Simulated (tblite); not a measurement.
## Geometry relaxation, with input and output: C$_{6}$H$_{10}$N$_{2}$Si (part 1 of 2)

System: C$_{6}$H$_{10}$N$_{2}$Si, SMILES CCc1nnccc1[SiH3].
Method: GFN2-xTB geometry optimisation, gas phase (tblite 0.8.0).

It belongs to a series of runs on one base structure; here: Br replaced by SiH3.

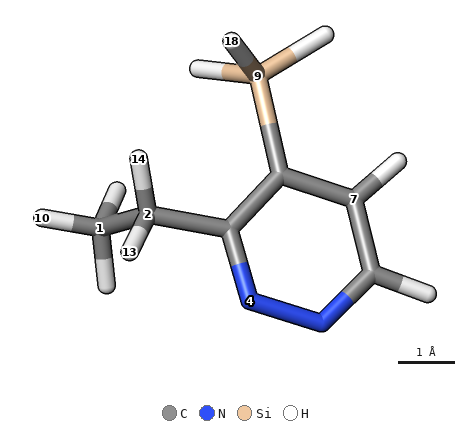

*The starting structure (stick view, seen on its broad side; atoms are numbered from 1 in the order of the input).*

Bond lengths as drawn: C–C 1.38 to 1.54 Å, C–H 1.08 to 1.10 Å, C–N 1.34 to 1.35 Å, C–Si 1.86 Å, H–Si 1.48 to 1.49 Å and N–N 1.37 Å.

### Summary

| quantity | value |
| --- | --- |
| outcome | converged |
| total energy | −693.4036 eV |
| hardware | 1 CPU thread, shared host |
| peak memory | 0.18 GiB |

### Input file
```
{"job": {"kind": "relax", "xc": "GFN2-xTB", "basis": "xTB"}, "charge": 0, "multiplicity": 1}
C      2.483800     0.126800    -0.302400
C      1.229000     0.392100    -1.153000
C      0.054400    -0.400000    -0.643000
N     -0.048900    -1.637600    -1.182400
N     -1.058500    -2.488900    -0.806600
C     -1.971300    -2.071900     0.076700
C     -1.916700    -0.812100     0.647800
C     -0.878700     0.073100     0.297700
Si    -0.833600     1.756500     1.082500
H      3.320500     0.693200    -0.694200
H      2.740000    -0.934300    -0.308900
H      2.322500     0.427000     0.742100
H      1.437900     0.088100    -2.168000
H      1.022100     1.458500    -1.195100
H     -2.746500    -2.776700     0.326900
H     -2.687600    -0.539200     1.383200
H      0.448500     1.952600     1.800600
H     -0.967200     2.799100     0.035100
H     -1.959600     1.902800     2.053600
```

The first line tells a small driver script what to run in tblite; the rest is the geometry in Å.

Launch command:
```bash
OMP_NUM_THREADS=1 python <driver script> task.json out
```

### Output
```
step      E/eV     max force
  0    -693.14599    2.554
  1    -693.33366    0.490
  2    -693.35274    0.403
  3    -693.36716    0.354
  4    -693.37716    0.302
  5    -693.38480    0.150
  6    -693.38947    0.135
  7    -693.39274    0.120
  8    -693.39478    0.090
  9    -693.39574    0.058
 10    -693.39623    0.053
 11    -693.39667    0.055
 12    -693.39720    0.064
 13    -693.39772    0.045
 14    -693.39812    0.041
 15    -693.39846    0.044
 16    -693.39885    0.044
 17    -693.39932    0.049
 18    -693.39977    0.041
 19    -693.40012    0.042
 20    -693.40039    0.037
 21    -693.40061    0.031
 22    -693.40079    0.025
 23    -693.40094    0.025
 24    -693.40107    0.032
 25    -693.40122    0.031
 26    -693.40139    0.034
 27    -693.40155    0.028
 28    -693.40169    0.031
 29    -693.40180    0.027
 30    -693.40191    0.032
 31    -693.40202    0.034
 32    -693.40214    0.034
 33    -693.40226    0.029
 34    -693.40234    0.018
 35    -693.40240    0.018
 36    -693.40245    0.021
 37    -693.40252    0.029
 38    -693.40261    0.027
 39    -693.40267    0.019
 40    -693.40272    0.018
 41    -693.40277    0.017
 42    -693.40283    0.022
 43    -693.40289    0.021
 44    -693.40296    0.019
 45    -693.40302    0.017
 46    -693.40307    0.016
 47    -693.40312    0.017
 48    -693.40316    0.014
 49    -693.40320    0.014
 50    -693.40324    0.014
 51    -693.40329    0.022
 52    -693.40334    0.021
 53    -693.40339    0.017
 54    -693.40343    0.014
 55    -693.40347    0.014
 56    -693.40351    0.015
 57    -693.40354    0.012
 58    -693.40356    0.012
 59    -693.40358    0.009
```

### Trajectory as extended XYZ (Å, eV, eV/Å), 12 of the 60 frames kept, from step=0 to step=59
```
19
Properties=species:S:1:pos:R:3:forces:R:3 step=0 energy=-693.14599
C     2.4838    0.1268   -0.3024   -0.2860  -0.0060   0.3230
C     1.2290    0.3921   -1.1530    0.0870  -0.1820   0.3640
C     0.0544   -0.4000   -0.6430   -0.3440  -1.5140  -0.7610
N    -0.0489   -1.6376   -1.1824   -2.0090  -0.3840   1.5270
N    -1.0585   -2.4889   -0.8066    1.3250   2.1810  -0.1080
C    -1.9713   -2.0719    0.0767    1.2160  -0.2760  -0.9630
C    -1.9167   -0.8121    0.6478    0.2190   0.6760   0.2510
C    -0.8787    0.0731    0.2977   -0.6510  -0.9820   0.0820
Si   -0.8336    1.7565    1.0825    0.0300   1.1110   0.5020
H     3.3205    0.6932   -0.6942    0.0750   0.0310  -0.0440
H     2.7400   -0.9343   -0.3089   -0.0940   0.1440  -0.0780
H     2.3225    0.4270    0.7421    0.0030  -0.0570  -0.3070
H     1.4379    0.0881   -2.1680    0.0380  -0.3250  -0.3280
H     1.0221    1.4585   -1.1951   -0.1830   0.1380   0.3140
H    -2.7465   -2.7767    0.3269   -0.0150  -0.1230  -0.0550
H    -2.6876   -0.5392    1.3832    0.4700   0.0390  -0.4070
H     0.4485    1.9526    1.8006   -0.2660  -0.0810  -0.1530
H    -0.9672    2.7991    0.0351    0.0150  -0.2550   0.1960
H    -1.9596    1.9028    2.0536    0.3690  -0.1340  -0.3550
19
Properties=species:S:1:pos:R:3:forces:R:3 step=5 energy=-693.38480
C     2.4681    0.1258   -0.2990   -0.0330  -0.0390   0.0210
C     1.2135    0.3687   -1.1470    0.0550   0.0540   0.0400
C     0.0292   -0.4168   -0.6450    0.1380  -0.0550  -0.0170
N    -0.0771   -1.6370   -1.1521    0.0230   0.0530  -0.0470
N    -1.0343   -2.4461   -0.8131    0.0880  -0.0210  -0.0440
C    -1.9392   -2.0617    0.0636    0.0790  -0.0020  -0.0700
C    -1.9034   -0.8055    0.6512    0.0300   0.1060   0.0350
C    -0.8878    0.0736    0.3070    0.0730   0.0170  -0.0630
Si   -0.8261    1.7921    1.0928    0.0490  -0.0690  -0.0730
H     3.3116    0.6899   -0.6943   -0.0940   0.0050  -0.0330
H     2.7302   -0.9279   -0.3147   -0.0280  -0.0650   0.0070
H     2.3149    0.4280    0.7348   -0.0690  -0.0010  -0.0020
H     1.4348    0.0581   -2.1720   -0.1100  -0.0560   0.0840
H     0.9948    1.4387   -1.1524   -0.1220  -0.0200   0.0570
H    -2.7119   -2.7757    0.3005   -0.0360  -0.0950  -0.0190
H    -2.6612   -0.5260    1.3636   -0.0800   0.0680   0.1030
H     0.4392    1.9489    1.7961    0.1190   0.0250   0.0630
H    -0.9679    2.7896    0.0409   -0.0090   0.1020  -0.1030
H    -1.9373    1.8924    2.0315   -0.0740  -0.0070   0.0600
19
Properties=species:S:1:pos:R:3:forces:R:3 step=11 energy=-693.39667
C     2.4611    0.1198   -0.2948   -0.0320   0.0090  -0.0040
C     1.2100    0.3691   -1.1392   -0.0210   0.0110  -0.0050
C     0.0383   -0.4225   -0.6408   -0.0080   0.0120   0.0090
N    -0.0669   -1.6355   -1.1605   -0.0130   0.0100   0.0320
N    -1.0242   -2.4420   -0.8190   -0.0040  -0.0470  -0.0150
C    -1.9281   -2.0579    0.0598    0.0160  -0.0180  -0.0250
C    -1.8993   -0.8003    0.6524    0.0320   0.0220   0.0070
C    -0.8797    0.0741    0.3058    0.0100   0.0190   0.0240
Si   -0.8152    1.7984    1.0864    0.0210  -0.0400  -0.0320
H     3.2952    0.6892   -0.6987    0.0020  -0.0130   0.0200
H     2.7200   -0.9362   -0.3126   -0.0240   0.0120   0.0110
H     2.2998    0.4253    0.7364   -0.0060  -0.0190   0.0120
H     1.4152    0.0470   -2.1618   -0.0130   0.0450  -0.0040
H     0.9683    1.4340   -1.1340    0.0040  -0.0090  -0.0010
H    -2.6975   -2.7819    0.2873   -0.0060  -0.0140   0.0040
H    -2.6578   -0.5137    1.3669   -0.0040  -0.0070  -0.0040
H     0.4522    1.9538    1.8010    0.0020   0.0230  -0.0180
H    -0.9671    2.8008    0.0302    0.0190   0.0020   0.0070
H    -1.9342    1.8877    2.0278    0.0270   0.0020  -0.0200
19
Properties=species:S:1:pos:R:3:forces:R:3 step=16 energy=-693.39885
C     2.4510    0.1198   -0.2916    0.0090  -0.0090   0.0070
C     1.2033    0.3742   -1.1375    0.0010   0.0050  -0.0120
C     0.0387   -0.4245   -0.6386   -0.0130  -0.0020  -0.0260
N    -0.0643   -1.6371   -1.1582    0.0230  -0.0160  -0.0300
N    -1.0203   -2.4477   -0.8209    0.0030   0.0290   0.0290
C    -1.9245   -2.0618    0.0565   -0.0090   0.0030   0.0390
C    -1.8938   -0.8040    0.6535   -0.0260  -0.0290   0.0000
C    -0.8746    0.0709    0.3104   -0.0260  -0.0200  -0.0100
Si   -0.8041    1.7965    1.0782   -0.0040   0.0360   0.0250
H     3.2897    0.6846   -0.6912    0.0100   0.0050   0.0200
H     2.7053   -0.9367   -0.3082   -0.0160  -0.0210  -0.0190
H     2.2906    0.4176    0.7421   -0.0210   0.0190   0.0020
H     1.4040    0.0629   -2.1632    0.0270   0.0010  -0.0210
H     0.9604    1.4380   -1.1301   -0.0090   0.0180   0.0320
H    -2.6948   -2.7854    0.2856    0.0040   0.0080  -0.0080
H    -2.6558   -0.5159    1.3644    0.0080  -0.0260  -0.0020
H     0.4595    1.9654    1.7945    0.0210   0.0050  -0.0160
H    -0.9577    2.8050    0.0284    0.0160  -0.0120  -0.0140
H    -1.9222    1.8874    2.0185    0.0010   0.0050   0.0030
19
Properties=species:S:1:pos:R:3:forces:R:3 step=21 energy=-693.40061
C     2.4420    0.1178   -0.2880   -0.0110   0.0000  -0.0050
C     1.1985    0.3811   -1.1398    0.0040   0.0010   0.0140
C     0.0354   -0.4242   -0.6449    0.0040   0.0060   0.0060
N    -0.0611   -1.6395   -1.1600   -0.0190   0.0150   0.0120
N    -1.0145   -2.4508   -0.8158    0.0090  -0.0160  -0.0090
C    -1.9205   -2.0667    0.0605    0.0080   0.0020  -0.0230
C    -1.8929   -0.8092    0.6558    0.0080   0.0200  -0.0050
C    -0.8759    0.0676    0.3096    0.0050   0.0200  -0.0150
Si   -0.7951    1.7980    1.0748   -0.0050  -0.0180  -0.0110
H     3.2880    0.6804   -0.6764   -0.0100  -0.0110   0.0000
H     2.6868   -0.9416   -0.3106    0.0000   0.0120   0.0060
H     2.2753    0.4158    0.7454   -0.0160  -0.0200  -0.0140
H     1.4046    0.0802   -2.1688    0.0050   0.0180   0.0250
H     0.9523    1.4445   -1.1163    0.0090  -0.0070  -0.0060
H    -2.6935   -2.7889    0.2831    0.0120  -0.0090   0.0110
H    -2.6559   -0.5260    1.3663    0.0010   0.0050   0.0240
H     0.4732    1.9769    1.7825   -0.0020  -0.0160  -0.0130
H    -0.9437    2.8037    0.0214    0.0000  -0.0130  -0.0130
H    -1.9130    1.8900    2.0138   -0.0030   0.0120   0.0170
19
Properties=species:S:1:pos:R:3:forces:R:3 step=27 energy=-693.40155
C     2.4344    0.1151   -0.2851    0.0060  -0.0070   0.0100
C     1.1959    0.3864   -1.1380   -0.0050   0.0090  -0.0120
C     0.0330   -0.4207   -0.6484   -0.0130   0.0070  -0.0110
N    -0.0595   -1.6369   -1.1610    0.0020  -0.0040   0.0010
N    -1.0096   -2.4511   -0.8152   -0.0160  -0.0020  -0.0190
C    -1.9181   -2.0671    0.0585    0.0190  -0.0110   0.0170
C    -1.8925   -0.8097    0.6548   -0.0010   0.0040   0.0000
C    -0.8794    0.0698    0.3050    0.0010   0.0010   0.0120
Si   -0.7943    1.7976    1.0715   -0.0010   0.0040  -0.0070
H     3.2837    0.6749   -0.6681    0.0070   0.0150   0.0090
H     2.6768   -0.9438   -0.3105   -0.0010  -0.0240  -0.0020
H     2.2600    0.4070    0.7476    0.0110   0.0000   0.0250
H     1.4073    0.0953   -2.1674   -0.0080  -0.0130  -0.0190
H     0.9511    1.4491   -1.1093    0.0030   0.0190   0.0030
H    -2.6854   -2.7937    0.2874    0.0080  -0.0010   0.0000
H    -2.6501   -0.5308    1.3735    0.0000   0.0030  -0.0010
H     0.4799    1.9739    1.7688   -0.0020  -0.0140   0.0000
H    -0.9371    2.7960    0.0106   -0.0170   0.0040  -0.0070
H    -1.9060    1.8979    2.0179    0.0080   0.0090   0.0000
19
Properties=species:S:1:pos:R:3:forces:R:3 step=32 energy=-693.40214
C     2.4303    0.1116   -0.2810   -0.0010   0.0030  -0.0060
C     1.1948    0.3909   -1.1388    0.0000  -0.0090   0.0130
C     0.0298   -0.4163   -0.6528    0.0050  -0.0070   0.0080
N    -0.0602   -1.6333   -1.1642   -0.0070   0.0090  -0.0320
N    -1.0091   -2.4496   -0.8190    0.0070   0.0150   0.0160
C    -1.9131   -2.0692    0.0609   -0.0100   0.0070   0.0030
C    -1.8909   -0.8105    0.6559    0.0020  -0.0140   0.0080
C    -0.8817    0.0717    0.3028   -0.0050  -0.0070  -0.0040
Si   -0.7950    1.7993    1.0669    0.0010   0.0110   0.0010
H     3.2809    0.6741   -0.6586    0.0050  -0.0080   0.0110
H     2.6706   -0.9486   -0.3108   -0.0050   0.0130  -0.0080
H     2.2556    0.3989    0.7540   -0.0030  -0.0090  -0.0140
H     1.4057    0.1008   -2.1696    0.0030   0.0060   0.0180
H     0.9535    1.4552   -1.1054    0.0080  -0.0150  -0.0060
H    -2.6774   -2.7982    0.2917    0.0040  -0.0020   0.0050
H    -2.6461   -0.5324    1.3778    0.0040  -0.0100  -0.0090
H     0.4827    1.9653    1.7601    0.0020   0.0030  -0.0020
H    -0.9409    2.7925    0.0014   -0.0130   0.0100   0.0040
H    -1.8992    1.9069    2.0212    0.0030   0.0040  -0.0080
```

The GFN2-xTB geometry optimisation behind this (19 atoms in its input) took 0.47 s (wall time) on one thread of Arm Neoverse V1. The machine was shared with other jobs.
